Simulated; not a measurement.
# How Nb(110) screens a field

Aim: image plane and induced charge of Nb(110).

Method: plane-wave DFT, LDA, built-in PAW, in the first sound run; inputs show where later runs differ.

## (1) The starting structure

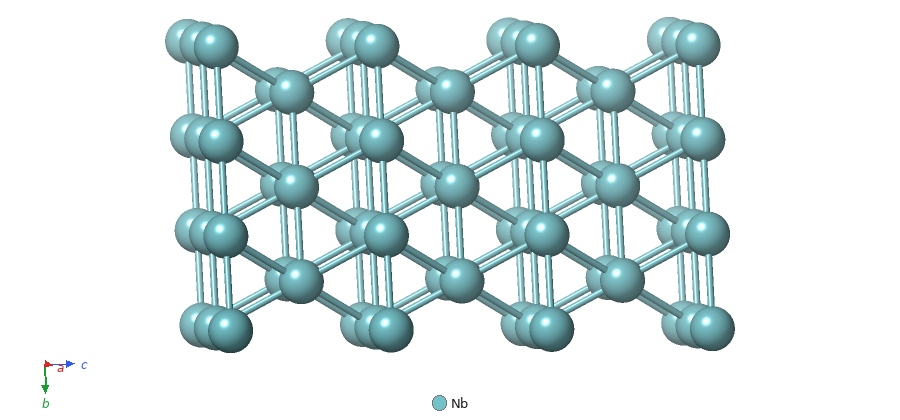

The cell as given, from the side, with the c axis across the page (niobium teal). 2×3×1 cells are drawn. Some periodic images of atoms are drawn too.

The cell holds 7 atoms: 7 Nb. Cell: a = 2.858 Å, b = 2.858 Å, c = 32.001 Å, α = 90.0°, β = 90.0°, γ = 70.5°. Vacuum lies along c.

## (2) Single point, field 0, start network

A sawtooth potential applies the field, turning back in the middle of the vacuum. With the dipole correction the typed value is the field outside the slab. The induced dipole is small, so the SCF threshold is tight.

input.yaml

```yaml
crystal:
  lattice:
    - [2.3334523779, -1.65, 0.0]
    - [2.3334523779, 1.65, 0.0]
    - [0.0, 0.0, 32.0007142675]
  atoms:
    - { symbol: Nb, position: [0.0, 0.0, 0.2812437224] }
    - { symbol: Nb, position: [0.5, 0.5, 0.3541624816] }
    - { symbol: Nb, position: [0.0, 0.0, 0.4270812408] }
    - { symbol: Nb, position: [0.5, 0.5, 0.5] }
    - { symbol: Nb, position: [0.0, 0.0, 0.5729187592] }
    - { symbol: Nb, position: [0.5, 0.5, 0.6458375184] }
    - { symbol: Nb, position: [0.0, 0.0, 0.7187562776] }
kpoints:
  mp_grid: { grid: [18, 18, 1] }
hamiltonian:
  xc: lda
scf:
  occupations: { method: fermi_dirac, width: 0.1 }
  convergence: { dr2_threshold: 1.0e-10 }
efield:
  axis: 3
  dipole_correction: true
  ramp_position: 0.97
  ramp_width: 0.06
  amplitude: 0
output:
  forces: true
  write_potential: true
  write_density: true
  volumetric_format: npy
```

Started as:

```bash
$ dft run input.yaml --threads 2 --pin off --max-ram 3072MiB --backend cpu --events-out ev --progress --plain --runs-dir out
```

Numbers of over 12 decimals in the logs are rounded to 6 here.

Output:

```text
Engine: dft, x86_64-unknown-linux-gnu
Pseudopotentials: kind: paw
Pseudopotential: Nb, paw, valence charge 13, recommended cutoff 420 eV (normal), Nb.paw
Functional definition: SPW92
  exchange = slater_x
  correlation = pw_c
Crystal: 7 atoms, lattice volume = 246.418 Å³
Basis set: ecut = 420 eV, 4833 PW (Γ)
Bands: 55, of which v1, the nominal top of the filled ones, is band 46 counted from 1 (45 counted from 0)
Symmetry: 4 space group operations
k-points: 91 of 324
Non-local potential: Nb, projectors of the file, l = 0: 3, l = 1: 2, l = 2: 2, l = 3: 1
PAW form: soft (Blöchl's): semilocal exchange-correlation on the pseudo side does not see the compensation charge
PAW frozen core: Nb, regenerated for the run's functional, and the local potential with it (the file was generated under x = pbe(κ = 0.804, μ = 0.219515), c = pbe(β = 0.066725))
PAW one-centre angular grid: Nb, 590 points (default); XC on 64 Gauss nodes
Initial density: superposition of atomic densities (neutral atoms: chi_scale 0, normalization atom), corrected by the library's trained network
Initial wavefunctions: pseudopotential atomic-orbital guess
Functional: x = slater, c = lda
SCF iter   1: F=—  HF=-31096.182021 eV  |F-HF|=—  |Δ(HF+E_count)|=         —  Δρ=1.82e-2  dr2=3.85e1  ethr=1.77e-3  p=0.000 e·Å  D=2.28e-13 V/Å  ΔV_dip=-0.00 eV  dr2_dipole=1.93e-7  V_vac-E_F(+/−)=5.36/5.36 eV  ⟨swp⟩=8.5  Hψ=24016  notcnv=0
efield: sawtooth ramp at fractional position 0.9700 (set: `efield.ramp_position`, or a place that a band, a saddle search or an elastic batch's reference lends), width 0.0600; the density the first Hamiltonian is built on has a dipole p = 0.000 e·Å; the dipole correction subtracts the counter field D = 2.28e-13 V/Å, which shifts the + side's vacuum level by -0.00 eV against the − side's; the planar-averaged density in the ramp window peaks in size at 4.3e-6 e/Å³
preconditioner: auto → LDOS  [metal: Δε(μ)=0.002 eV  Ē_g=3.428 eV  σ=0.100 eV  W_gap=0.01  n_scr=22 (ndim 8)  ℏωp=14.0 eV  f_vac=0.439  D(μ)=9.08/eV (n_scr^D=70)  β→1.0]
SCF iter   2: F=—  HF=-31095.761350 eV  |F-HF|=—  |Δ(HF+E_count)|=   4.21e-1  Δρ=2.63e-3  dr2=2.75e-2  ethr=1.77e-3  p=-0.000 e·Å  D=-1.90e-5 V/Å  ΔV_dip=0.00 eV  dr2_dipole=2.35e-7  V_vac-E_F(+/−)=4.81/4.81 eV  ⟨swp⟩=3.1  Hψ=6487  notcnv=0  defer=2
SCF iter   3: F=—  HF=-31095.761257 eV  |F-HF|=—  |Δ(HF+E_count)|=   9.29e-5  Δρ=1.09e-3  dr2=1.17e-2  ethr=3.02e-5  p=-0.000 e·Å  D=-3.55e-6 V/Å  ΔV_dip=0.00 eV  dr2_dipole=2.83e-9  V_vac-E_F(+/−)=4.82/4.82 eV  ⟨swp⟩=2.1  Hψ=8680  notcnv=0  defer=2
SCF iter   4: F=—  HF=-31095.760225 eV  |F-HF|=—  |Δ(HF+E_count)|=   1.03e-3  Δρ=2.22e-4  dr2=5.91e-4  ethr=1.28e-5  p=-0.000 e·Å  D=-1.67e-6 V/Å  ΔV_dip=0.00 eV  dr2_dipole=2.66e-10  V_vac-E_F(+/−)=4.80/4.80 eV  ⟨swp⟩=2.3  Hψ=7405  notcnv=0  defer=2
SCF iter   5: F=—  HF=-31095.760240 eV  |F-HF|=—  |Δ(HF+E_count)|=   1.56e-5  Δρ=7.28e-5  dr2=3.97e-5  ethr=6.49e-7  p=-0.000 e·Å  D=-9.18e-7 V/Å  ΔV_dip=0.00 eV  dr2_dipole=6.42e-12  V_vac-E_F(+/−)=4.79/4.79 eV  ⟨swp⟩=2.1  Hψ=6796  notcnv=0  defer=2
SCF iter   6: F=—  HF=-31095.760248 eV  |F-HF|=—  |Δ(HF+E_count)|=   7.39e-6  Δρ=2.35e-5  dr2=2.16e-6  ethr=4.37e-8  p=-0.000 e·Å  D=-4.86e-7 V/Å  ΔV_dip=0.00 eV  dr2_dipole=4.40e-12  V_vac-E_F(+/−)=4.79/4.79 eV  ⟨swp⟩=2.5  Hψ=8087  notcnv=0  defer=2
SCF iter   7: F=—  HF=-31095.760212 eV  |F-HF|=—  |Δ(HF+E_count)|=   3.53e-5  Δρ=8.41e-6  dr2=1.80e-7  ethr=2.37e-9  p=-0.000 e·Å  D=-1.88e-7 V/Å  ΔV_dip=0.00 eV  dr2_dipole=3.14e-13  V_vac-E_F(+/−)=4.79/4.79 eV  ⟨swp⟩=2.8  Hψ=9315  notcnv=0  defer=2
SCF iter   8: F=—  HF=-31095.760212 eV  |F-HF|=—  |Δ(HF+E_count)|=   5.39e-8  Δρ=2.41e-6  dr2=2.19e-8  ethr=1.98e-10  p=-0.000 e·Å  D=-6.49e-8 V/Å  ΔV_dip=0.00 eV  dr2_dipole=2.33e-13  V_vac-E_F(+/−)=4.79/4.79 eV  ⟨swp⟩=2.3  Hψ=8136  notcnv=0  defer=2
SCF iter   9: F=—  HF=-31095.760212 eV  |F-HF|=—  |Δ(HF+E_count)|=   5.54e-9  Δρ=6.86e-7  dr2=2.21e-9  ethr=2.40e-11  p=-0.000 e·Å  D=-2.06e-8 V/Å  ΔV_dip=0.00 eV  dr2_dipole=5.93e-13  V_vac-E_F(+/−)=4.79/4.79 eV  ⟨swp⟩=2.5  Hψ=8275  notcnv=0  defer=2
SCF iter  10: F=—  HF=-31095.760212 eV  |F-HF|=—  |Δ(HF+E_count)|=  6.15e-10  Δρ=2.63e-7  dr2=3.84e-10  ethr=2.43e-12  p=-0.000 e·Å  D=-6.11e-9 V/Å  ΔV_dip=0.00 eV  dr2_dipole=2.55e-14  V_vac-E_F(+/−)=4.79/4.79 eV  ⟨swp⟩=2.8  Hψ=10147  notcnv=0  defer=2
SCF iter  11: F=-31095.760212 eV  HF=-31095.760212 eV  |F-HF|=1.02e-10  |Δ(HF+E_count)|=  1.13e-10  Δρ=4.35e-8  dr2=5.02e-12  ethr=1.00e-12  p=-0.000 e·Å  D=-1.50e-9 V/Å  ΔV_dip=0.00 eV  dr2_dipole=9.99e-15  V_vac-E_F(+/−)=4.79/4.79 eV  ⟨swp⟩=11.6  Hψ=28231  notcnv=0
SCF 1 converged in 11 iterations: F = -31095.760212 eV  dr2 = 5.02e-12
  greatest PAW one-centre occupation: 0.997 electrons in one spin orbital (limit 2), on the Nb atom at site 1 (counted from 0), in its partial waves of l = 0
WARN: The output density's exchange-correlation potential varies sharply where the density is thin. Do not read a vacuum level from v_tot or v_xc, or from such a field of the output density. On a cell that repeats whose density bears no net charge and no dipole along the vacuum's axis use v_es (v_loc + v_h of the components); under efield.dipole_correction with no amplitude use v_es + v_field, which holds any externa [...]
SCF converged after 11 iterations
Free energy (F): -31095.760212 eV
Harris-Foulkes:  -31095.760212 eV  (|F-HF|=1.02e-10)
Internal energy: -31095.434459 eV  (E = F + TS)
E sigma→0 (E₀):  -31095.597336 eV
Entropy (-TS):   -0.325753 eV (-46.536 meV/atom)
Fermi energy:    6.755364 eV
Dipole field:    D = 0.000000 V/Å  (p = 0.000000 e·Å, saw-weighted, corrected)
Work function:   Φ+ = 4.7914 eV   Φ− = 4.7914 eV
Levels:          The Fermi level and band energies are counted from a zero that moves with the ramp; work functions are not
--- Per-component energies (eV) ---
  E_band       = -1475.442671
  E_kinetic    = 2760.754562
  E_local      = -130930.872674  (includes V_loc(G=0)·N_el)
  E_nonlocal   = 874.007412
  E_hartree    = 64040.730731
  E_xc         = -1216.591021
  E_vxc        = -1482.670636  (∫ρ·V_xc dr)
  E_paw        = -20756.550580  (= ΣΔE_a)
  E_vpaw       = -778.122737  (= ΣTr[D̂ρ^β])
  E_aug_tail   = 0.000040  (compensation charges beyond the density's cutoff)
  E_efield     = 0.000000  (sawtooth field / dipole correction)
  E_vefield    = 0.000000  (∫n·V_field dr)
  E_ewald      = 54130.107210
  E_core_change = 2.979860  (= ΣΔE_core)
  E_smearing   = -0.325753  (= −TS)
  E_closure    = -0.000000  (closes the sum)
  Σ components = -31095.760212   (vs F -31095.760212, Δ=0.00e0)
--- Forces (eV/Å), atoms counted from 1 ---
  atom   1  Nb     0.00000000     0.00000000     0.79346440
  atom   2  Nb     0.00000000    -0.00000000    -0.39712224
  atom   3  Nb     0.00000000     0.00000000     0.02194044
  atom   4  Nb     0.00000000     0.00000000     0.00000000
  atom   5  Nb     0.00000000    -0.00000000    -0.02194038
  atom   6  Nb     0.00000000     0.00000000     0.39712213
  atom   7  Nb     0.00000000    -0.00000000    -0.79346435
  max |Σ_I F_I| component: 9.71e-9 eV/Å
--- Band table (eV; the first three rows and the last of 91) ---
  k-point 0: bands = [... 42 lower, 6.6587, 6.7833, 6.8813, 6.9702, 7.0403, 7.2292, 7.2587, 7.6676, ... 5 higher]
  k-point 1: bands = [... 42 lower, 6.6617, 6.6718, 6.8178, 6.9461, 7.0680, 7.1234, 7.2572, 7.7480, ... 5 higher]
  k-point 2: bands = [... 42 lower, 6.4309, 6.5622, 6.7751, 6.8052, 6.8146, 7.2569, 7.3485, 7.4278, ... 5 higher]
  k-point 90: bands = [... 42 lower, 6.5122, 7.4197, 7.6045, 8.4521, 8.4876, 8.8888, 8.9256, 9.0076, ... 5 higher]
```

Elapsed: 74 s, on 2 threads of AMD EPYC 7R43, shared host; peak memory 1 GiB; 2.4 min of CPU time.

In the SCF lines HF is the Harris–Foulkes energy and dr2 the Hartree energy of the density residual, in eV; the loop may stop once dr2 is under the threshold and the program's other checks hold. Hψ counts applications of the Hamiltonian.

Numbers from this step:

```
energy at zero smearing   : -31095.5973 eV
work function, upper face : 4.791 eV
dipole along the normal   : 1.63e-7 e·Å
```

Running mean over 2.333 Å of the planar mean; the ramp of the sawtooth is left out. The electron's electrostatic potential energy less the Fermi level by z:

| z (Å) | electron's electrostatic potential energy less the Fermi level (eV) |
| --- | --- |
| 4 | 4.79 |
| 6 | 4.60 |
| 8 | -5.67 |
| 10 | -10.8 |
| 12 | -10.8 |
| 14 | -10.7 |
| 16 | -10.7 |
| 18 | -10.7 |
| 20 | -10.8 |
| 22 | -10.8 |
| 24 | -5.68 |
| 26 | 4.60 |
| 28 | 4.79 |

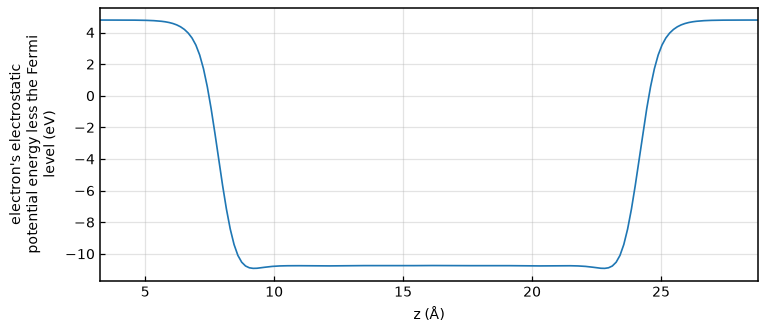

Electron's electrostatic potential energy less the Fermi level, plotted against z.

Force by atom:

| atom | x (eV/Å) | y (eV/Å) | z (eV/Å) | size |
| --- | --- | --- | --- | --- |
| Nb1 | 0.000 | 0.000 | 0.793 | 0.793 |
| Nb2 | 0.000 | 0.000 | -0.397 | 0.397 |
| Nb3 | 0.000 | 0.000 | 0.022 | 0.022 |
| Nb4 | 0.000 | 0.000 | 0.000 | 0.000 |
| Nb5 | 0.000 | 0.000 | -0.022 | 0.022 |
| Nb6 | 0.000 | 0.000 | 0.397 | 0.397 |
| Nb7 | 0.000 | 0.000 | -0.793 | 0.793 |

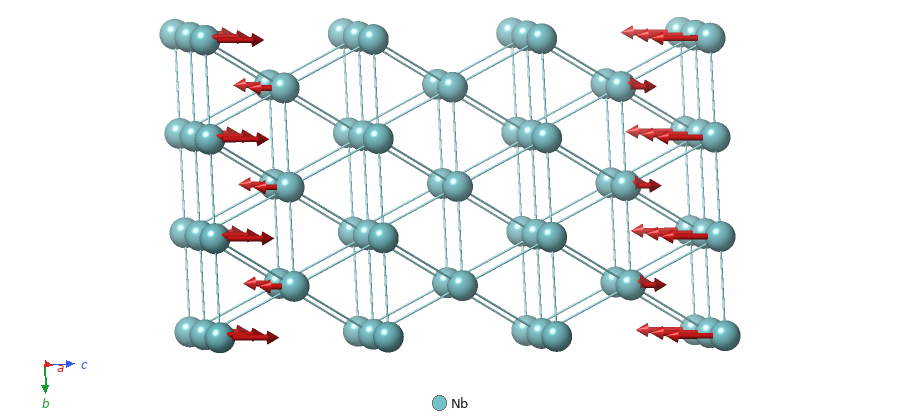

Force as arrows, the longest 0.793 eV/Å. 2×3×1 cells are drawn. Some periodic images of atoms are drawn too.

The work function of the upper face is 4.79 eV.

## (3) Atoms held, field 0.05 V/Å, start atoms

input.yaml, as its differences from that of step 2:

```diff
@@ -25,3 +25,3 @@
   ramp_width: 0.06
-  amplitude: 0
+  amplitude: 0.05
 output:
```

Output:

```text
[...]
Crystal: 7 atoms, lattice volume = 246.418 Å³
Basis set: ecut = 420 eV, 4833 PW (Γ)
Bands: 55, of which v1, the nominal top of the filled ones, is band 46 counted from 1 (45 counted from 0)
Symmetry: 4 space group operations
k-points: 91 of 324
[...]
k-point 0: bands = [... 42 lower, 6.6586, 6.7831, 6.8812, 6.9700, 7.0402, 7.2290, 7.2585, 7.6675, ... 5 higher]
  k-point 1: bands = [... 42 lower, 6.6615, 6.6717, 6.8177, 6.9459, 7.0679, 7.1232, 7.2570, 7.7479, ... 5 higher]
  k-point 2: bands = [... 42 lower, 6.4308, 6.5621, 6.7749, 6.8050, 6.8145, 7.2568, 7.3483, 7.4277, ... 5 higher]
  k-point 90: bands = [... 42 lower, 6.5121, 7.4195, 7.6043, 8.4519, 8.4875, 8.8887, 8.9255, 9.0074, ... 5 higher]
[key lines of the parts left out:]
SCF converged after 13 iterations
Free energy (F): -31095.761184 eV
Fermi energy:    6.755221 eV
Dipole field:    D = 0.028546 V/Å  (p = 0.038874 e·Å, saw-weighted, corrected)
```

It took 95 s on 2 threads; peak memory 1 GiB.

The dipole is 0.0389 e·Å.

## (4) Single point, field -0.05 V/Å, start atoms

input.yaml, as its differences from that of step 3:

```diff
@@ -25,3 +25,3 @@
   ramp_width: 0.06
-  amplitude: 0.05
+  amplitude: -0.05
 output:
```

Output:

```text
[...]
Crystal: 7 atoms, lattice volume = 246.418 Å³
Basis set: ecut = 420 eV, 4833 PW (Γ)
Bands: 55, of which v1, the nominal top of the filled ones, is band 46 counted from 1 (45 counted from 0)
Symmetry: 4 space group operations
k-points: 91 of 324
[...]
k-point 0: bands = [... 42 lower, 6.6586, 6.7831, 6.8812, 6.9700, 7.0402, 7.2290, 7.2585, 7.6675, ... 5 higher]
  k-point 1: bands = [... 42 lower, 6.6615, 6.6717, 6.8177, 6.9459, 7.0679, 7.1232, 7.2570, 7.7479, ... 5 higher]
  k-point 2: bands = [... 42 lower, 6.4308, 6.5621, 6.7749, 6.8050, 6.8145, 7.2568, 7.3483, 7.4277, ... 5 higher]
  k-point 90: bands = [... 42 lower, 6.5121, 7.4195, 7.6043, 8.4519, 8.4875, 8.8887, 8.9255, 9.0074, ... 5 higher]
[key lines of the parts left out:]
SCF converged after 13 iterations
Free energy (F): -31095.761184 eV
Fermi energy:    6.755221 eV
Dipole field:    D = -0.028546 V/Å  (p = -0.038874 e·Å, saw-weighted, corrected)
```

It took 1.7 min on 2 threads; peak memory 1 GiB; 3.3 min of CPU time.

The dipole is -0.0389 e·Å.

## (5) Atoms held, field 0.1 V/Å, start atoms

input.yaml, as its differences from that of step 4:

```diff
@@ -25,3 +25,3 @@
   ramp_width: 0.06
-  amplitude: -0.05
+  amplitude: 0.1
 output:
```

Output:

```text
[...]
Crystal: 7 atoms, lattice volume = 246.418 Å³
Basis set: ecut = 420 eV, 4833 PW (Γ)
Bands: 55, of which v1, the nominal top of the filled ones, is band 46 counted from 1 (45 counted from 0)
Symmetry: 4 space group operations
k-points: 91 of 324
[...]
k-point 0: bands = [... 42 lower, 6.6581, 6.7827, 6.8808, 6.9696, 7.0398, 7.2286, 7.2581, 7.6670, ... 5 higher]
  k-point 1: bands = [... 42 lower, 6.6611, 6.6712, 6.8173, 6.9455, 7.0674, 7.1228, 7.2566, 7.7474, ... 5 higher]
  k-point 2: bands = [... 42 lower, 6.4303, 6.5617, 6.7745, 6.8045, 6.8141, 7.2563, 7.3477, 7.4275, ... 5 higher]
  k-point 90: bands = [... 42 lower, 6.5116, 7.4191, 7.6039, 8.4515, 8.4871, 8.8882, 8.9250, 9.0070, ... 5 higher]
[key lines of the parts left out:]
SCF converged after 13 iterations
Free energy (F): -31095.764100 eV
Fermi energy:    6.754786 eV
Dipole field:    D = 0.057094 V/Å  (p = 0.077750 e·Å, saw-weighted, corrected)
```

Elapsed: 99 s, on 2 threads; peak memory 1 GiB.

The dipole is 0.0778 e·Å.

## (6) Single point, field -0.1 V/Å, start atoms

input.yaml, as its differences from that of step 5:

```diff
@@ -25,3 +25,3 @@
   ramp_width: 0.06
-  amplitude: 0.1
+  amplitude: -0.1
 output:
```

Output:

```text
[...]
Crystal: 7 atoms, lattice volume = 246.418 Å³
Basis set: ecut = 420 eV, 4833 PW (Γ)
Bands: 55, of which v1, the nominal top of the filled ones, is band 46 counted from 1 (45 counted from 0)
Symmetry: 4 space group operations
k-points: 91 of 324
[...]
k-point 0: bands = [... 42 lower, 6.6581, 6.7827, 6.8808, 6.9696, 7.0398, 7.2286, 7.2581, 7.6670, ... 5 higher]
  k-point 1: bands = [... 42 lower, 6.6611, 6.6712, 6.8173, 6.9455, 7.0674, 7.1228, 7.2566, 7.7474, ... 5 higher]
  k-point 2: bands = [... 42 lower, 6.4303, 6.5617, 6.7745, 6.8045, 6.8141, 7.2563, 7.3477, 7.4275, ... 5 higher]
  k-point 90: bands = [... 42 lower, 6.5116, 7.4191, 7.6039, 8.4515, 8.4871, 8.8882, 8.9250, 9.0070, ... 5 higher]
[key lines of the parts left out:]
SCF converged after 13 iterations
Free energy (F): -31095.764100 eV
Fermi energy:    6.754786 eV
Dipole field:    D = -0.057094 V/Å  (p = -0.077750 e·Å, saw-weighted, corrected)
```

Run time: 1.9 min. Hardware: 2 threads; peak memory 0.98 GiB.

The dipole is -0.0778 e·Å.

## (7) Single point, field 0.2 V/Å, start atoms

input.yaml, as its differences from that of step 6:

```diff
@@ -25,3 +25,3 @@
   ramp_width: 0.06
-  amplitude: -0.1
+  amplitude: 0.2
 output:
```

Output:

```text
[...]
Crystal: 7 atoms, lattice volume = 246.418 Å³
Basis set: ecut = 420 eV, 4833 PW (Γ)
Bands: 55, of which v1, the nominal top of the filled ones, is band 46 counted from 1 (45 counted from 0)
Symmetry: 4 space group operations
k-points: 91 of 324
[...]
k-point 0: bands = [... 42 lower, 6.6564, 6.7809, 6.8791, 6.9679, 7.0380, 7.2269, 7.2563, 7.6653, ... 5 higher]
  k-point 1: bands = [... 42 lower, 6.6593, 6.6695, 6.8156, 6.9438, 7.0656, 7.1211, 7.2548, 7.7457, ... 5 higher]
  k-point 2: bands = [... 42 lower, 6.4286, 6.5599, 6.7727, 6.8023, 6.8128, 7.2545, 7.3452, 7.4264, ... 5 higher]
  k-point 90: bands = [... 42 lower, 6.5098, 7.4174, 7.6021, 8.4496, 8.4854, 8.8865, 8.9232, 9.0053, ... 5 higher]
[key lines of the parts left out:]
SCF converged after 13 iterations
Free energy (F): -31095.775763 eV
Fermi energy:    6.753037 eV
Dipole field:    D = 0.114203 V/Å  (p = 0.155521 e·Å, saw-weighted, corrected)
```

The job ended after 1.9 min (2 threads; peak memory 0.99 GiB).

The dipole is 0.156 e·Å.

## (8) Atoms held, field -0.2 V/Å, start atoms

input.yaml, as its differences from that of step 7:

```diff
@@ -25,3 +25,3 @@
   ramp_width: 0.06
-  amplitude: 0.2
+  amplitude: -0.2
 output:
```

Output:

```text
[...]
Crystal: 7 atoms, lattice volume = 246.418 Å³
Basis set: ecut = 420 eV, 4833 PW (Γ)
Bands: 55, of which v1, the nominal top of the filled ones, is band 46 counted from 1 (45 counted from 0)
Symmetry: 4 space group operations
k-points: 91 of 324
[...]
k-point 0: bands = [... 42 lower, 6.6564, 6.7809, 6.8791, 6.9679, 7.0380, 7.2269, 7.2563, 7.6653, ... 5 higher]
  k-point 1: bands = [... 42 lower, 6.6593, 6.6695, 6.8156, 6.9438, 7.0656, 7.1211, 7.2548, 7.7457, ... 5 higher]
  k-point 2: bands = [... 42 lower, 6.4286, 6.5599, 6.7727, 6.8023, 6.8128, 7.2545, 7.3452, 7.4264, ... 5 higher]
  k-point 90: bands = [... 42 lower, 6.5098, 7.4174, 7.6021, 8.4496, 8.4854, 8.8865, 8.9232, 9.0053, ... 5 higher]
[key lines of the parts left out:]
SCF converged after 13 iterations
Free energy (F): -31095.775763 eV
Fermi energy:    6.753037 eV
Dipole field:    D = -0.114203 V/Å  (p = -0.155520 e·Å, saw-weighted, corrected)
```

Run time: 1.9 min. Hardware: 2 threads; peak memory 1 GiB.

The dipole is -0.156 e·Å.

(Part 1 of 2 ends here.)

[Logs are printed without paths, hosts, clocks, repeated set-up lines and the standing remarks that a program may print on its own settings, such as how far it seeks lower states.]

[Hosts, paths, dates, database ids (printed as entryN), source tags and the programs' standing remarks are cut or masked in the printed files.]

[Maps of the electrostatic potential energy from the program leave out the sawtooth potential of an applied field or a dipole correction, so their vacuum need not be flat; planar profiles and work functions include it.]
